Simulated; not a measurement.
## LaTiO$_{3}$: single-point calculation (part 1 of 3)

The run: single-point calculation of LaTiO$_{3}$ (Pm-3m, 5 atoms in the cell). Method and program: DFT LDA+U, spin-orbit coupling, plane waves, PAW, Ueff = 3 eV on Ti atom 2 d.

The structure was built on a prototype by a generator; it need not be a known phase. It belongs to a series of runs on one base structure; here: spin-orbit coupling, direction held. Figures and captions count atoms from 1; the log counts them from 0 in places.

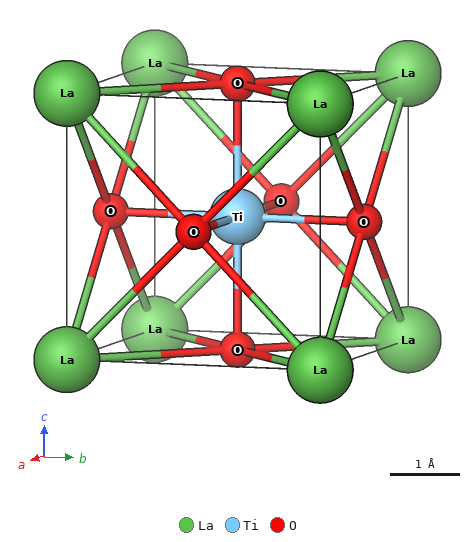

The structure as given in the input (ball-and-stick view of the cell of the calculation, seen slightly off an axis).

## Key numbers

```tsv
quantity	value
outcome	converged
space group (tolerance 0.01 Å)	Pm-3m (221)
electrons treated	41
free energy	−10203.7791 eV
Fermi energy	15.160 eV
gap on the k-point mesh	none (metallic)
net moment of the cell	0.73 μB
integrated absolute moment	0.83 μB
pressure	−5.26 GPa
largest force (length of the vector)	under 0.001 eV/Å
hardware	4 threads of Arm Neoverse V1, 24 GiB of memory available, shared host
wall time	23 s (CPU time 88 s)
peak memory	0.85 GiB
```

## Notes

Notes on the run: the typed occupations were not kept; the SCF threshold is looser than advised for the printed stress. The cell is under a tension of 5.3 GPa at this level, so it is not at its equilibrium volume.

## The input
```yaml
crystal:
  lattice:
    - [3.9200046, 0.0, 0.0]
    - [0.0, 3.9200046, 0.0]
    - [0.0, 0.0, 3.9200046]
  atoms:
    - { symbol: La, position: [0.0, 0.0, 0.0] }
    - { symbol: Ti, position: [0.5, 0.5, 0.5], spin: 1.0, spin_axis: [0.0, 0.0, 1.0] }
    - { symbol: O, position: [0.0, 0.5, 0.5] }
    - { symbol: O, position: [0.5, 0.5, 0.0] }
    - { symbol: O, position: [0.5, 0.0, 0.5] }
basis:
  ecutwfc: 420
  ecutrho_ratio: 4
kpoints:
  mp_grid: { grid: [5, 5, 5] }
hamiltonian:
  xc: lda
  hubbard:
    sites:
      - { site: 1, l: d, u_eff: 3.0, starting_ns: [{ occupation_matrix: s1 }] }
    occupation_matrices:
      s1:
        spinor_matrix:
          - [[0.02, 0.0], [0.0, 0.0], [0.0, 0.0], [0.0, 0.0], [0.0, 0.0], [0.0, 0.0], [0.0, 0.0], [0.0, 0.0], [0.0, 0.0], [0.0, 0.0]]
          - [[0.0, 0.0], [0.02, 0.0], [0.0, 0.0], [0.0, 0.0], [0.0, 0.0], [0.0, 0.0], [0.0, 0.0], [0.0, 0.0], [0.0, 0.0], [0.0, 0.0]]
          - [[0.0, 0.0], [0.0, 0.0], [0.02, 0.0], [0.0, 0.0], [0.0, 0.0], [0.0, 0.0], [0.0, 0.0], [0.0, 0.0], [0.0, 0.0], [0.0, 0.0]]
          - [[0.0, 0.0], [0.0, 0.0], [0.0, 0.0], [0.02, 0.0], [0.0, 0.0], [0.0, 0.0], [0.0, 0.0], [0.0, 0.0], [0.0, 0.0], [0.0, 0.0]]
          - [[0.0, 0.0], [0.0, 0.0], [0.0, 0.0], [0.0, 0.0], [0.97, 0.0], [0.0, 0.0], [0.0, 0.0], [0.0, 0.0], [0.0, 0.0], [0.0, 0.0]]
          - [[0.0, 0.0], [0.0, 0.0], [0.0, 0.0], [0.0, 0.0], [0.0, 0.0], [0.02, 0.0], [0.0, 0.0], [0.0, 0.0], [0.0, 0.0], [0.0, 0.0]]
          - [[0.0, 0.0], [0.0, 0.0], [0.0, 0.0], [0.0, 0.0], [0.0, 0.0], [0.0, 0.0], [0.02, 0.0], [0.0, 0.0], [0.0, 0.0], [0.0, 0.0]]
          - [[0.0, 0.0], [0.0, 0.0], [0.0, 0.0], [0.0, 0.0], [0.0, 0.0], [0.0, 0.0], [0.0, 0.0], [0.02, 0.0], [0.0, 0.0], [0.0, 0.0]]
          - [[0.0, 0.0], [0.0, 0.0], [0.0, 0.0], [0.0, 0.0], [0.0, 0.0], [0.0, 0.0], [0.0, 0.0], [0.0, 0.0], [0.02, 0.0], [0.0, 0.0]]
          - [[0.0, 0.0], [0.0, 0.0], [0.0, 0.0], [0.0, 0.0], [0.0, 0.0], [0.0, 0.0], [0.0, 0.0], [0.0, 0.0], [0.0, 0.0], [0.02, 0.0]]
    ns_hold: { iters: 8 }
scf:
  occupations: { method: gaussian, width: 0.05 }
  lower_state_search: "off"
  max_iter: 150
output:
  forces: true
  stress: true
  eigenvalues: true
  populations: true
  hubbard: { sites: [{ site: 1, l: d }] }
magnetization:
  noncollinear: true
  spin_orbit: true
  spin_locking: { lock_directions: true }
```

Run as:
```bash
dft run input.yaml --threads 4 --pin off --max-ram 6144MiB --backend cpu --events-out ev --progress --plain --runs-dir out
```

## Output
```
Warning: output.stress: scf.convergence.dr2_threshold = 1e-7 eV (the SCF's general default) is looser than the 5e-10 eV advised for a printed stress (1e-10 eV for each atom of the cell: 5). What an SCF threshold leaves in a stress goes as its square root, and in the free energy as the threshold itself, and one threshold admits the most on a small cell: of the crystals measured, under no hybrid functional and no lock of the moments, on runs that ended without the residual-converged pass, on stresses that held no estimate of that error, the worst erred by over 100 MPa in a component at 1e-7 eV an atom and by under 5 at 1e-10. Set scf.convergence.dr2_threshold to 5e-10 eV or tighter. The threshold is an SCF's pass mark: one that does not reach it within its budget of iterations ends unconverged, or closes short of it on a stop that the run arms, and scf.convergence.dr2_threshold's page says what that costs each kind of run
Warning: output.stress: the lock of the moments that magnetization.spin_locking holds to the close lets an SCF meet its threshold on dr2 anywhere within the lock's freeze window, and the stress can move with the moments there: no threshold on dr2 bounds that. The window is the square root of the freeze energy over magnetization.spin_locking.lambda. Set magnetization.spin_locking.freeze_energy_tol to 1e-7 of magnetization.spin_locking.lambda or tighter (1e-7 eV at magnetization.spin_locking.lambda's default), and hold the SCF's own gates tight with it: the threshold on dr2 and, on a non-collinear run, whose gate on the magnetisation can be let go, scf.convergence.magnetization_residual_energy_tol, under 2e-7 eV over the cell's volume in cubic angstroms (a run under these bars is not thereby shown to hold its stress)
La: projections on atomic orbitals take those of the free atom [Kr 4d10] 4f0 5s2 5p6 5d1 6s2, of charge +0.00 (hamiltonian.pseudopotentials.projection_atoms); the dataset's partial waves leave at most 8.5e-6 of an orbital's norm unspanned inside its sphere
Ti: projections on atomic orbitals take those of the free atom [Ne] 3s2 3p6 3d2 4s2, of charge +0.00 (hamiltonian.pseudopotentials.projection_atoms); the dataset's partial waves leave at most 2.6e-10 of an orbital's norm unspanned inside its sphere
O: projections on atomic orbitals take those of the free atom [He] 2s2 2p4, of charge +0.00 (hamiltonian.pseudopotentials.projection_atoms); the dataset's partial waves leave at most 1.5e-11 of an orbital's norm unspanned inside its sphere
Engine: dft, aarch64-unknown-linux-gnu
Pseudopotentials: kind: paw_fr
Pseudopotential: La, paw_fr, valence charge 11, recommended cutoff 420 eV (normal), La.paw#standard-fr
Pseudopotential: Ti, paw_fr, valence charge 12, recommended cutoff 420 eV (normal), Ti.paw#standard-fr
Pseudopotential: O, paw_fr, valence charge 6, recommended cutoff 420 eV (normal), O.paw#standard-fr
Functional definition: SPW92
  exchange = slater_x
  correlation = pw_c
Crystal: 5 atoms, lattice volume = 60.237 Å³
Basis set: ecut = 420 eV, 1189 PW (Γ)
Bands: 52, of which v1, the nominal top of the filled ones, is band 41 counted from 1 (40 counted from 0)
Symmetry: 8 space group operations + 8 with time reversal
Magnetic group: BNS 123.345 (UNI 1005), of the structure as read, at distance tolerance 3.9e-5 Å
k-points: 18 of 125 (time reversal used)
Projection manifold: j_resolved (fully-relativistic pseudo-atomic orbitals)
Non-local potential: La, projectors of the file, l = 0: 3, l = 1: 4, l = 2: 4, l = 3: 6
Non-local potential: Ti, projectors of the file, l = 0: 3, l = 1: 4, l = 2: 6, l = 3: 2
Non-local potential: O, projectors of the file, l = 0: 2, l = 1: 4, l = 2: 2
PAW form: soft (Blöchl's): semilocal exchange-correlation on the pseudo side does not see the compensation charge
PAW frozen core: La, regenerated for the run's functional, and the local potential with it (the file was generated under x = pbe(κ = 0.804, μ = 0.2195149727645171), c = pbe(β = 0.06672455060314922))
PAW frozen core: Ti, regenerated for the run's functional, and the local potential with it (the file was generated under x = pbe(κ = 0.804, μ = 0.2195149727645171), c = pbe(β = 0.06672455060314922))
PAW frozen core: O, regenerated for the run's functional, and the local potential with it (the file was generated under x = pbe(κ = 0.804, μ = 0.2195149727645171), c = pbe(β = 0.06672455060314922))
PAW one-centre angular grid: La, 590 points (default); XC on 64 Gauss nodes
PAW one-centre angular grid: Ti, 590 points (default); XC on 64 Gauss nodes
PAW one-centre angular grid: O, 110 points (default); XC on 64 Gauss nodes
Initial density: superposition of atomic densities (chi_scale 0.1, normalization cell, long waves kept (reshape's long-wave potential 0.00 eV rms))
Starting moments: Σ|m| = 1 μB on 1 of 5 sites
Initial wavefunctions: pseudopotential atomic-orbital guess
Functional: x = slater, c = lda
```
